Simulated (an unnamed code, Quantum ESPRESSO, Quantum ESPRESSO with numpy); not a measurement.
# CO2 (invented, CdI2 type): band edges in two programs, part 3 of 5

Wanted: the same band-edge quantities of CO2 (invented, CdI2 type) from two programs at one cell.

Quantum ESPRESSO 7.5 and the unnamed code; DFT PBEsol, scalar-relativistic, plane waves, GBRV ultrasoft pseudopotentials (the session's first sound run).

So far, gap (eV): step 4 (effective masses, Quantum ESPRESSO) 4.78.

## (5) Transport from the interpolated bands, Quantum ESPRESSO

Boltzmann transport with one relaxation time: doping only moves the chemical potential, and τ drops out of the Seebeck and Hall coefficients.

This step: DFT PBEsol, scalar-relativistic, plane waves, GBRV ultrasoft pseudopotentials (Quantum ESPRESSO with numpy post-processing).

Numbers from this step:

- hole density-of-states mass at 300 K: 15.2 m_e, all valleys
- electron density-of-states mass at 300 K: 6.34 m_e, all valleys; rough where light
- gap used: 4.781 eV

Mean of the diagonal. The Seebeck coefficient by n-type doping:

```
n-type doping (cm^-3)  300 K (μV/K)  600 K (μV/K)  900 K (μV/K)
               1.0e17          -889          -952          -989
               1.0e18          -691          -754          -790
               3.0e18          -596          -659          -696
               1.0e19          -492          -555          -592
               3.0e19          -398          -461          -497
               1.0e20          -294          -357          -394
               3.0e20          -201          -263          -299
               1.0e21          -105          -162          -197
```

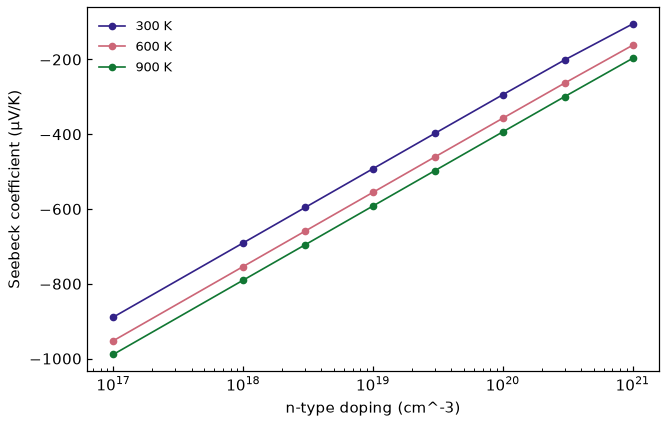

Seebeck coefficient, plotted against n-type doping.

Mean of the diagonal. The Seebeck coefficient by p-type doping:

```
p-type doping (cm^-3)  300 K (μV/K)  600 K (μV/K)  900 K (μV/K)
               1.0e17          1026          1092          1127
               1.0e18           828           894           928
               3.0e18           733           799           834
               1.0e19           629           696           730
               3.0e19           534           601           635
               1.0e20           431           497           532
               3.0e20           336           403           437
               1.0e21           234           300           333
```

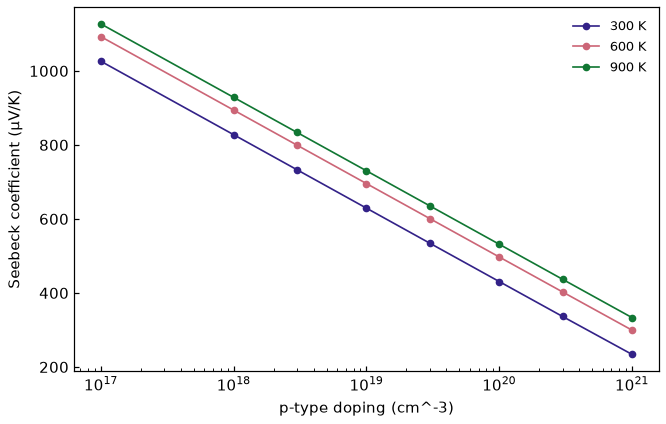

Seebeck coefficient against p-type doping.

Settings: bands on 18×18×8 points, 1505 star functions (5 a point), sums on 99×99×42; no shift of the gap.

## (6) Deformation potentials, Quantum ESPRESSO

Levels of different cells share no zero. Differences between bands need none; single edges are taken against the potential at the nuclei.

This step gave:

- modulus for uniform scaling (Voigt): 166.6 GPa
- conduction volume potential: -4.823 eV, from the electrostatic potential at the nuclei
- valence volume potential: -1.752 eV, from the electrostatic potential at the nuclei
- longitudinal constants: 415.8, 415.8, 6.4 GPa, along x, y and z of the run's Cartesian frame, ions relaxed
- effective acoustic potentials: 5.75, 1.86 eV, electrons and holes, as the scattering model takes them: the volume part, with a shear part where a uniaxial potential or b and d were obtained; below cubic symmetry the r.m.s. over the strain directions that were run, each counted once
- bulk modulus: 6.3 GPa
- volume deformation potential of the gap: -3.071 eV, dE_gap/dlnV

Central differences at +-0.01; hydro per unit volume strain; mean over a degenerate set; potential at the nuclei: smooth potential under a Gaussian of 0.2 Å, mean over atoms; neither reference gives absolute potentials. Deformation, by row:

```
strain        band           point  kx (Å⁻¹)  ky (Å⁻¹)  kz (Å⁻¹)  dE/d(strain), from the electrostatic potential at the nuclei (eV)  the same from the deepest semicore band (eV)  lowest branch less the mean (eV)  highest branch less the mean (eV)
 hydro  conduction               M    -1.338     0.772         0                                                             -4.823                                             -                                 -                                  -
 hydro     valence  (0,0.19,-0.11)      -0.5     0.289     0.137                                                             -1.752                                             -                                 -                                  -
    xx  conduction               M    -1.338     0.772         0                                                             -4.605                                             -                                 -                                  -
    xx  conduction               M         0    -1.545         0                                                             -12.49                                             -                                 -                                  -
    xx     valence  (0,0.19,-0.11)      -0.5     0.289     0.137                                                              -2.43                                             -                                 -                                  -
    xx     valence  (0,0.19,-0.11)         0    -0.577     0.137                                                             -2.999                                             -                                 -                                  -
    zz  conduction               M    -1.338     0.772         0                                                               0.08                                             -                                 -                                  -
    zz     valence  (0,0.19,-0.11)      -0.5     0.289     0.137                                                             -0.023                                             -                                 -                                  -
```

One per cent more volume, by uniform scaling, moves the gap of 4.78 eV by -31 meV.

## (7) Zone-centre phonons and dielectric response, Quantum ESPRESSO

The response to fields and displacements at Γ gives ε∞, the Born charges and the optical modes.

This step: DFT PBEsol, scalar-relativistic, plane waves, GBRV ultrasoft pseudopotentials (Quantum ESPRESSO 7.5).

File ph.in:

```
phonons
&INPUTPH
  prefix = 'x'
  outdir = './tmp'
  fildyn = 'g.dyn'
  tr2_ph = 1.0d-16
  epsil  = .true.
/
0.000000000 0.000000000 0.000000000
```

File scf.in:

```
&CONTROL
  calculation = 'scf'
  prefix      = 'x'
  outdir      = './tmp'
  pseudo_dir  = './pseudo'
  tprnfor     = .true.
  tstress     = .true.
/
&SYSTEM
  ibrav       = 0
  nat         = 3
  ntyp        = 2
  ecutwfc     = 45.0
  ecutrho     = 270.0
  occupations = 'fixed'
  nbnd        = 10
/
&ELECTRONS
  conv_thr         = 1.0d-12
  mixing_beta      = 0.7
  electron_maxstep = 100
/
ATOMIC_SPECIES
 C      12.0110  C.upf
 O      15.9990  O.upf
CELL_PARAMETERS angstrom
     2.348070461    0.000000000    0.000000000
    -1.174035231    2.033488669    0.000000000
     0.000000000    0.000000000    5.103641151
ATOMIC_POSITIONS crystal
 C      0.000000000   0.000000000   0.000000000
 O      0.333333333   0.666666667   0.171556534
 O      0.666666667   0.333333333   0.828443466
K_POINTS automatic
 12 12 4 0 0 0
```

On the command line:

```console
> OMP_NUM_THREADS=1 mpirun -n 4 ph.x -nk 4 -in ph.in > ph.out
```

Output:

```text
[banner, memory and clock lines left out]
Program PHONON v.7.5

     ./tmp/x.save/

     IMPORTANT: XC functional enforced from input :
     Exchange-correlation= PBESOL
                           (   1   4  10   8   0   0   0)
     Any further DFT definition will be discarded
     Please, verify this is what you really want

     G-vector sticks info

     Check: negative core charge=   -0.000004
     Reading collected, re-writing distributed wavefunctions in ./tmp/

     Number and degeneracy of irreps per q-point
       N         xq(1)         xq(2)         xq(3)   N irreps
       1   0.000000000   0.000000000   0.000000000       6
        1   2   1   1   2   2

     Calculation of q =    0.0000000   0.0000000   0.0000000

     phonons

     bravais-lattice index     =            0
     lattice parameter (alat)  =       4.4372  a.u.
     unit-cell volume          =     164.4484 (a.u.)^3
     number of atoms/cell      =            3
     number of atomic types    =            2
     kinetic-energy cut-off    =      45.0000  Ry
     charge density cut-off    =     270.0000  Ry
     convergence threshold     =      1.0E-16
     beta                      =       0.7000
     number of iterations used =            4
     Exchange-correlation= PBESOL
                           (   1   4  10   8   0   0   0)

     celldm(1)=    4.43721  celldm(2)=    0.00000  celldm(3)=    0.00000
     celldm(4)=    0.00000  celldm(5)=    0.00000  celldm(6)=    0.00000

     crystal axes: (cart. coord. in units of alat)
               a(1) = (  1.0000  0.0000  0.0000 )
               a(2) = ( -0.5000  0.8660  0.0000 )
               a(3) = (  0.0000  0.0000  2.1735 )

     reciprocal axes: (cart. coord. in units 2 pi/alat)
               b(1) = (  1.0000  0.5774 -0.0000 )
               b(2) = (  0.0000  1.1547  0.0000 )
               b(3) = (  0.0000 -0.0000  0.4601 )

     Atoms inside the unit cell:

     Cartesian axes

     site n.  atom      mass           positions (alat units)
        1  C      12.0110   tau(    1) = (    0.00000    0.00000    0.00000  )
        2  O      15.9990   tau(    2) = (   -0.00000    0.57735    0.37289  )
        3  O      15.9990   tau(    3) = (    0.50000    0.28868    1.80066  )

     Computing dynamical matrix for
                    q = (   0.0000000   0.0000000   0.0000000 )

     13 Sym.Ops. (with q -> -q+G )

     G cutoff =  134.6555  (  12357 G-vectors)     FFT grid: ( 24, 24, 54)
     G cutoff =   89.7703  (   6761 G-vectors)  smooth grid: ( 20, 20, 45)
     number of k points=    69
                       cart. coord. in units 2pi/alat
        k(    1) = (   0.0000000   0.0000000   0.0000000), wk =   0.0034722
        k(    2) = (   0.0000000   0.0000000   0.1150194), wk =   0.0069444
        k(    3) = (   0.0000000   0.0000000  -0.2300387), wk =   0.0034722
        k(    4) = (   0.0000000   0.0962250   0.0000000), wk =   0.0208333
        k(    5) = (   0.0000000   0.0962250   0.1150194), wk =   0.0208333
        k(    6) = (   0.0000000   0.0962250  -0.2300387), wk =   0.0208333
        k(    7) = (   0.0000000   0.1924501   0.0000000), wk =   0.0208333
        k(    8) = (   0.0000000   0.1924501   0.1150194), wk =   0.0208333
        k(    9) = (   0.0000000   0.1924501  -0.2300387), wk =   0.0208333
        k(   10) = (   0.0000000   0.2886751   0.0000000), wk =   0.0208333
        k(   11) = (   0.0000000   0.2886751   0.1150194), wk =   0.0208333
        k(   12) = (   0.0000000   0.2886751  -0.2300387), wk =   0.0208333
        k(   13) = (   0.0000000   0.3849002   0.0000000), wk =   0.0208333
        k(   14) = (   0.0000000   0.3849002   0.1150194), wk =   0.0208333
        k(   15) = (   0.0000000   0.3849002  -0.2300387), wk =   0.0208333
        k(   16) = (   0.0000000   0.4811252   0.0000000), wk =   0.0208333
[...]
k(   62) = (   0.0000000   0.4811252  -0.1150194), wk =   0.0208333
        k(   63) = (  -0.0833333   0.2405626  -0.1150194), wk =   0.0416667
        k(   64) = (  -0.0833333   0.3367877  -0.1150194), wk =   0.0416667
        k(   65) = (  -0.0833333   0.4330127  -0.1150194), wk =   0.0416667
        k(   66) = (  -0.0833333   0.5292377  -0.1150194), wk =   0.0416667
        k(   67) = (  -0.1666667   0.3849002  -0.1150194), wk =   0.0416667
        k(   68) = (  -0.1666667   0.4811252  -0.1150194), wk =   0.0416667
        k(   69) = (  -0.2500000   0.5292377  -0.1150194), wk =   0.0416667

     PseudoPot. # 1 for C  read from file:
     ./pseudo/C.upf
     Pseudo is Ultrasoft + core correction, Zval =  4.0
     Using radial grid of  721 points,  4 beta functions with:
                l(1) =   0
                l(2) =   0
                l(3) =   1
                l(4) =   1
     Q(r) pseudized with  8 coefficients,  rinner =    1.100   1.100   1.100

     PseudoPot. # 2 for O  read from file:
     ./pseudo/O.upf
     Pseudo is Ultrasoft + core correction, Zval =  6.0
     Using radial grid of  737 points,  5 beta functions with:
                l(1) =   0
                l(2) =   0
                l(3) =   1
                l(4) =   1
                l(5) =   2
     Q(r) pseudized with  8 coefficients,  rinner =    0.900   0.900   0.900
                                                       0.900   0.900

     Mode symmetry, D_3d (-3m)  point group:

     Electric field:
     Dielectric constant
     Born effective charges as d Force / d E

     Atomic displacements:
     There are    6 irreducible representations

     Representation     1      1 modes -  To be done

     Representation     2      2 modes -  To be done

     Representation     3      1 modes -  To be done

     Representation     4      1 modes -  To be done

     Representation     5      2 modes -  To be done

     Representation     6      2 modes -  To be done

     Alpha used in Ewald sum =   2.7000

     Electric Fields Calculation

      thresh= 1.000E-02 alpha_mix =  0.700 |ddv_scf|^2 =  1.486E-05

      thresh= 3.854E-04 alpha_mix =  0.700 |ddv_scf|^2 =  6.117E-05

      thresh= 7.821E-04 alpha_mix =  0.700 |ddv_scf|^2 =  4.291E-07

      thresh= 6.550E-05 alpha_mix =  0.700 |ddv_scf|^2 =  5.557E-08

      thresh= 2.357E-05 alpha_mix =  0.700 |ddv_scf|^2 =  2.292E-11

      thresh= 4.788E-07 alpha_mix =  0.700 |ddv_scf|^2 =  3.607E-13

      thresh= 6.006E-08 alpha_mix =  0.700 |ddv_scf|^2 =  4.806E-15

      thresh= 6.933E-09 alpha_mix =  0.700 |ddv_scf|^2 =  2.966E-17

     End of electric fields calculation

          Dielectric constant in cartesian axis

          (       4.730670095       0.000000001       0.000000000 )
          (       0.000000001       4.730670096      -0.000000000 )
          (       0.000000000       0.000000000       2.282723241 )

          Effective charges (d Force / dE) in cartesian axis without acoustic sum rule applied (asr)

           atom    1  C     Mean Z*:        3.50794
      Ex  (        4.68622        0.00000        0.00000 )
      Ey  (        0.00000        4.68622        0.00000 )
      Ez  (        0.00000        0.00000        1.15138 )
           atom    2  O     Mean Z*:       -1.75646
      Ex  (       -2.34566       -0.00000        0.00000 )
      Ey  (       -0.00000       -2.34566        0.00000 )
      Ez  (        0.00000        0.00000       -0.57808 )
           atom    3  O     Mean Z*:       -1.75646
      Ex  (       -2.34566       -0.00000        0.00000 )
      Ey  (       -0.00000       -2.34566        0.00000 )
      Ez  (        0.00000        0.00000       -0.57808 )

          Effective charges Sum: Mean:       -0.00499
             -0.00509       -0.00000        0.00000
             -0.00000       -0.00509        0.00000
              0.00000        0.00000       -0.00478

          Effective charges (d Force / dE) in cartesian axis with asr applied:
           atom    1  C     Mean Z*:        3.50960
      E*x (        4.68792        0.00000        0.00000 )
      E*y (        0.00000        4.68792        0.00000 )
      E*z (        0.00000        0.00000        1.15298 )
           atom    2  O     Mean Z*:       -1.75480
      E*x (       -2.34396       -0.00000       -0.00000 )
      E*y (       -0.00000       -2.34396       -0.00000 )
      E*z (        0.00000       -0.00000       -0.57649 )
           atom    3  O     Mean Z*:       -1.75480
      E*x (       -2.34396       -0.00000       -0.00000 )
      E*y (       -0.00000       -2.34396       -0.00000 )
      E*z (        0.00000        0.00000       -0.57649 )

     Representation #   1 mode #   1

     Self-consistent Calculation

      thresh= 1.000E-02 alpha_mix =  0.700 |ddv_scf|^2 =  2.193E-04

      thresh= 1.481E-03 alpha_mix =  0.700 |ddv_scf|^2 =  1.623E-04

      thresh= 1.274E-03 alpha_mix =  0.700 |ddv_scf|^2 =  6.919E-06

      thresh= 2.630E-04 alpha_mix =  0.700 |ddv_scf|^2 =  2.385E-09

      thresh= 4.884E-06 alpha_mix =  0.700 |ddv_scf|^2 =  2.315E-10

      thresh= 1.522E-06 alpha_mix =  0.700 |ddv_scf|^2 =  1.172E-12

      thresh= 1.082E-07 alpha_mix =  0.700 |ddv_scf|^2 =  1.242E-14

      thresh= 1.115E-08 alpha_mix =  0.700 |ddv_scf|^2 =  4.073E-16

[...]
End of self-consistent calculation

     Convergence has been achieved

     Representation #   2 modes #   2   3

     Self-consistent Calculation

[...]
End of self-consistent calculation

     Convergence has been achieved

     Representation #   3 mode #   4

     Self-consistent Calculation

[...]
End of self-consistent calculation

     Convergence has been achieved

     Representation #   4 mode #   5

     Self-consistent Calculation

[...]
End of self-consistent calculation

     Convergence has been achieved

     Representation #   5 modes #   6   7

     Self-consistent Calculation

[...]
thresh= 7.808E-08 alpha_mix =  0.700 |ddv_scf|^2 =  1.048E-14

      thresh= 1.024E-08 alpha_mix =  0.700 |ddv_scf|^2 =  5.680E-17

     End of self-consistent calculation

     Convergence has been achieved

     Representation #   6 modes #   8   9

     Self-consistent Calculation

      thresh= 1.000E-02 alpha_mix =  0.700 |ddv_scf|^2 =  9.455E-08

      thresh= 3.075E-05 alpha_mix =  0.700 |ddv_scf|^2 =  4.596E-10

      thresh= 2.144E-06 alpha_mix =  0.700 |ddv_scf|^2 =  7.128E-12

      thresh= 2.670E-07 alpha_mix =  0.700 |ddv_scf|^2 =  3.036E-13

      thresh= 5.510E-08 alpha_mix =  0.700 |ddv_scf|^2 =  7.371E-16

      thresh= 2.715E-09 alpha_mix =  0.700 |ddv_scf|^2 =  6.271E-18

     End of self-consistent calculation

     Convergence has been achieved

     Number of q in the star =    1
     List of q in the star:
          1   0.000000000   0.000000000   0.000000000

          Dielectric constant in cartesian axis

          (       4.730670095       0.000000001       0.000000000 )
          (       0.000000001       4.730670096      -0.000000000 )
          (       0.000000000       0.000000000       2.282723241 )

          Effective charges (d Force / dE) in cartesian axis without acoustic sum rule applied (asr)

           atom    1  C     Mean Z*:        3.50794
      Ex  (        4.68622        0.00000        0.00000 )
      Ey  (        0.00000        4.68622        0.00000 )
      Ez  (        0.00000        0.00000        1.15138 )
           atom    2  O     Mean Z*:       -1.75646
      Ex  (       -2.34566       -0.00000        0.00000 )
      Ey  (       -0.00000       -2.34566        0.00000 )
      Ez  (        0.00000        0.00000       -0.57808 )
           atom    3  O     Mean Z*:       -1.75646
      Ex  (       -2.34566       -0.00000        0.00000 )
      Ey  (       -0.00000       -2.34566        0.00000 )
      Ez  (        0.00000        0.00000       -0.57808 )

          Effective charges Sum: Mean:       -0.00499
             -0.00509       -0.00000        0.00000
             -0.00000       -0.00509        0.00000
              0.00000        0.00000       -0.00478

          Effective charges (d Force / dE) in cartesian axis with asr applied:
           atom    1  C     Mean Z*:        3.50960
      E*x (        4.68792        0.00000        0.00000 )
      E*y (        0.00000        4.68792        0.00000 )
      E*z (        0.00000        0.00000        1.15298 )
           atom    2  O     Mean Z*:       -1.75480
      E*x (       -2.34396       -0.00000       -0.00000 )
      E*y (       -0.00000       -2.34396       -0.00000 )
      E*z (        0.00000       -0.00000       -0.57649 )
           atom    3  O     Mean Z*:       -1.75480
      E*x (       -2.34396       -0.00000       -0.00000 )
      E*y (       -0.00000       -2.34396       -0.00000 )
      E*z (        0.00000        0.00000       -0.57649 )

     Diagonalizing the dynamical matrix

     q = (    0.000000000   0.000000000   0.000000000 )

 **************************************************************************
     freq (    1) =     -12.590342 [THz] =    -419.968611 [cm-1]
     freq (    2) =     -12.590342 [THz] =    -419.968611 [cm-1]
     freq (    3) =      -0.263488 [THz] =      -8.789006 [cm-1]
     freq (    4) =      -0.204710 [THz] =      -6.828376 [cm-1]
     freq (    5) =      -0.204710 [THz] =      -6.828376 [cm-1]
     freq (    6) =      13.172630 [THz] =     439.391657 [cm-1]
     freq (    7) =      13.172630 [THz] =     439.391657 [cm-1]
     freq (    8) =      25.161648 [THz] =     839.302248 [cm-1]
     freq (    9) =      34.819906 [THz] =    1161.467054 [cm-1]
 **************************************************************************

     Mode symmetry, D_3d (-3m)  point group:

     freq (   1-   2) =       -420.0  [cm-1]   --> E_u  L_3'       I
     freq (   3-   3) =         -8.8  [cm-1]   --> A_2u L_2'       I
     freq (   4-   5) =         -6.8  [cm-1]   --> E_u  L_3'       I
     freq (   6-   7) =        439.4  [cm-1]   --> E_g  L_3        R
     freq (   8-   8) =        839.3  [cm-1]   --> A_1g L_1        R
     freq (   9-   9) =       1161.5  [cm-1]   --> A_2u L_2'       I
```

ε∞:

```
4.73 0.00 0.00
0.00 4.73 0.00
0.00 0.00 2.28
```

Born charge (rows field, columns displacement), before the sum rule (e), principal values of the symmetric part by kind of site:

```
atom  atoms with these values    low  middle   high   mean
  C1                        1   1.15    4.69   4.69   3.51
  O2                        2  -2.35   -2.35  -0.58  -1.76
```

In full for O2:

```
-2.35  0.00  0.00
 0.00 -2.35  0.00
 0.00  0.00 -0.58
```

(Continued in part 4 of 5.)

[Launcher and loader lines and one remark on files are left out of these logs.]

[Logs are printed without paths, hosts, clocks, repeated set-up lines and the standing remarks that a program may print on its own settings, such as how far it seeks lower states.]

[Hosts, paths, dates, database ids (printed as entryN), source tags and the programs' standing remarks are cut or masked in the printed files.]
